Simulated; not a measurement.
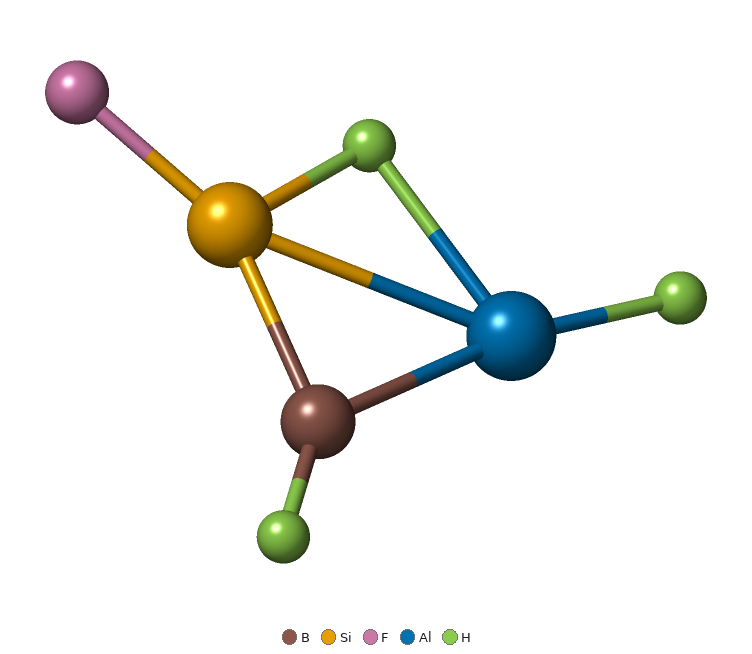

A ball-and-stick model of a molecule. Every bond is drawn as one stick, whatever its order.

Computed geometry: PBE0-D4/def2-TZVP optimisation. No frequency run is at hand to confirm it as a minimum.

Q: What is the molecular formula?

A: AlBFH3Si, 7 atoms: 1 aluminium, 1 boron, 1 fluorine, 3 hydrogen and 1 silicon.

Q: How many sets of symmetry-equivalent atoms are there?

A: 7: 1 B, 1 Si, 1 F, 1 Al, 1 H, 1 H, 1 H.

Q: Which point group does it belong to?

A: Cs.

Cost: the PBE0-D4/def2-TZVP run behind this (7 atoms in its input) took 15 s (wall time) on 2 threads of Intel Xeon 6975P-C. The host was shared, so the time is rough. The program was a development build.
